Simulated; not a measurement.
AlSiH₆OF: several calculations on one system

## 1. Relaxation

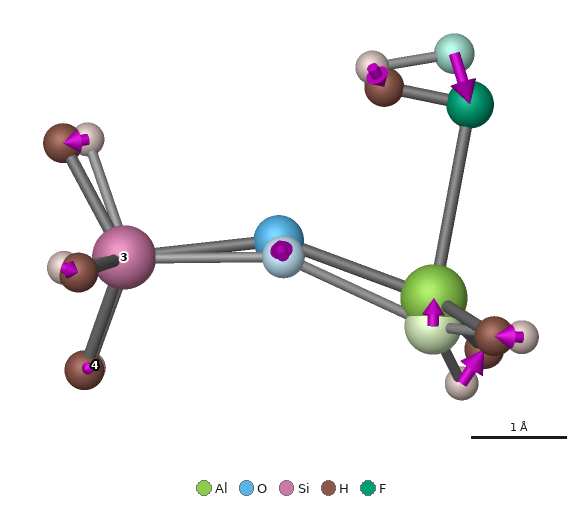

A relaxation of AlSiH₆OF. The starting structure is drawn faded, the final one solid; purple arrows show the displacements, at their true length. The two geometries are superimposed by the best rigid fit.

A ball-and-stick model, seen face on.

The run was meant to prepare an end point of a later path (reaction) calculation, from a guessed geometry; whether the relaxed structure still is that end point isn't judged here.

Method: RHF/def2-SVP. Settings: no spin polarisation; force threshold 0.03 eV/Å; at most 50 steps.

Question: What happened in the run?

Answer: The energy falls by 26.9 kJ/mol in 9 geometry steps. Largest force component: 0.93 eV/Å at the start, 0.026 eV/Å at the end. The atom that moves furthest after the best rigid fit is the F atom (0.56 Å). Largest moves by element: F 0.56 Å, H 0.43 Å, Al 0.30 Å, O 0.29 Å, Si 0.05 Å. Near-neighbour distances that change, for instance: Al–F 2.881 → 2.074 Å, Al–H 2.798 → 2.283 Å, F–H 0.912 → 0.923 Å, Al–O 1.753 → 1.742 Å. New bonds form, among them: Al–F (2.88 → 2.07 Å). Bond angles that change, for instance: Al–O–Si 150.6° → 153.4°, H–Al–H 125.3° → 123.1°. Among other motions, groups turn about Al–O by about 40°, O–Si by about 30°. The run took 17 s on 1 thread of Arm Neoverse V2 (shared host), peak memory 0.17 GiB.

Limits of the set-up: the start holds two separate molecules, 2.2 Å apart at their closest, whose relative position is a soft coordinate and is computed without a dispersion correction; Hartree-Fock leaves out electron correlation.

## 2. Relaxation

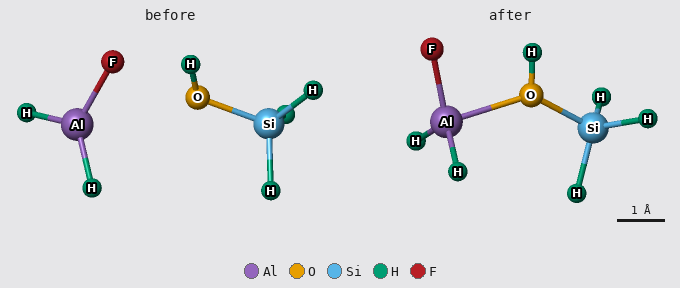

The structure of AlSiH6OF before (left) and after (right) a relaxation, at one scale.

Style: ball-and-stick. Shown at a tilt.

The run was meant to prepare an end point of a later path (reaction) calculation, from a guessed geometry; whether the relaxed structure still is that end point isn't judged here.

Method: RHF/def2-SVP. (no spin polarisation; force threshold 0.03 eV/Å; at most 50 steps)

Summarise the run.

Answer. After 15 geometry steps the energy has fallen by 66.9 kJ/mol. Largest force component: 1.2 eV/Å at the start, 0.019 eV/Å at the end. The largest move after the best rigid fit is that of an H atom, 1.32 Å. By element the largest moves are H 1.32 Å, Al 0.66 Å, O 0.60 Å, F 0.60 Å, Si 0.36 Å. Among the contacts that change: Al–Si 4.432 → 3.436 Å, Al–O 2.968 → 1.994 Å, O–Si 1.664 → 1.706 Å, Al–H 1.567 → 1.584 Å. New bonds form, among them: Al–O (2.97 → 1.99 Å). Among the angles between lasting bonds that change: H–Al–H 126.4° → 120.7°, O–Si–H 109.0° → 104.8°, H–Si–H 109.2° → 112.4°. Among other motions, groups turn about O–Si by about 55°.

Limits of the set-up: Hartree-Fock leaves out electron correlation.

## 3. Path

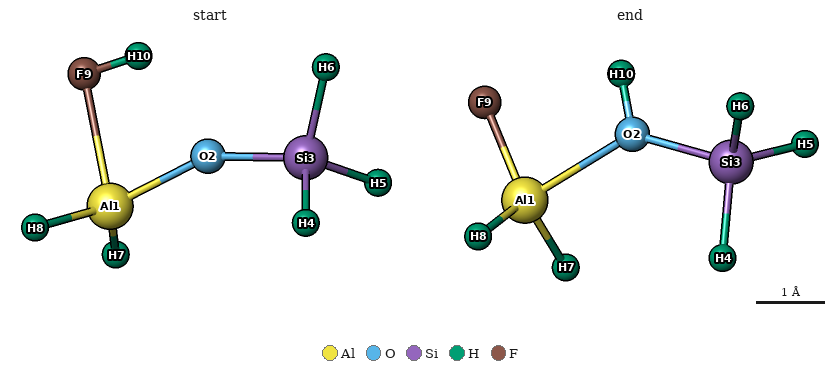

The two relaxed end points of a path for AlSiH6OF. A ball-and-stick model, seen at a tilt.

Computed with an electronic-structure code, RHF/def2-SVP.

Set-up: 5 movable images; climbing image; force threshold 0.05 eV/Å; iteration limit 60.

Start:
```xyz
10

Al   -0.0461    0.0666    0.1048
O    -0.6529    0.1294    1.7367
Si   -1.3697   -0.5193    3.0580
H    -2.4295   -1.4775    2.6653
H    -0.3818   -1.2319    3.9012
H    -1.9809    0.5608    3.8683
H     1.3932   -0.5372   -0.0980
H    -1.1104    0.1565   -1.0510
F     0.3390    2.0571    0.5428
H    -0.0154    1.9546    1.3887
```

End:
```xyz
10

Al   -0.0083    0.3655   -0.0475
O    -0.5377    0.5501    1.8663
Si   -1.3095   -0.4286    3.0314
H    -1.7790   -1.6021    2.2845
H    -0.3233   -0.7804    4.0666
H    -2.4163    0.3497    3.6129
H     0.9524   -0.8944   -0.0372
H    -1.3880    0.3252   -0.8239
F     0.7434    1.8722    0.0485
H    -0.1882    1.4018    2.1149
```

Predict the minimum-energy path and its barrier.

Forward barrier 3.9 kcal/mol, backward barrier 21.5 kcal/mol, with image 2 at the top; the reaction energy is −17.6 kcal/mol. A hydrogen atom shifts from one atom to another. Breaking: F9–H10 (0.92 → 1.08 at the top → 2.31 Å). Forming: O2–H10 (1.96 → 1.27 at the top → 0.95 Å). The band is converged.

Energies of the converged images:

```json
{"image": "0", "path (Å)": "0.00", "E (kcal/mol)": "0.0"}
{"image": "1", "path (Å)": "0.96", "E (kcal/mol)": "0.0"}
{"image": "2", "path (Å)": "1.92", "E (kcal/mol)": "3.9"}
{"image": "3", "path (Å)": "2.38", "E (kcal/mol)": "-12.5"}
{"image": "4", "path (Å)": "2.84", "E (kcal/mol)": "-17.0"}
{"image": "5", "path (Å)": "3.30", "E (kcal/mol)": "-17.6"}
{"image": "6", "path (Å)": "3.76", "E (kcal/mol)": "-17.6"}
```

The geometry at the top of the path:

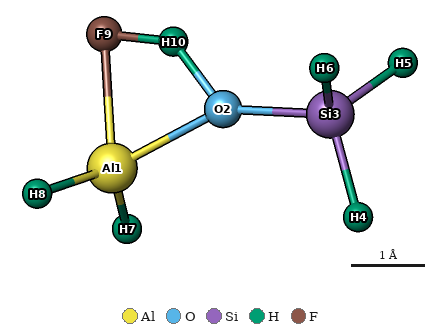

Limits of the set-up: Hartree-Fock leaves out electron correlation.

Cost: 2.9 min on 1 thread of Arm Neoverse V2, on a shared host, peak memory 0.17 GiB.
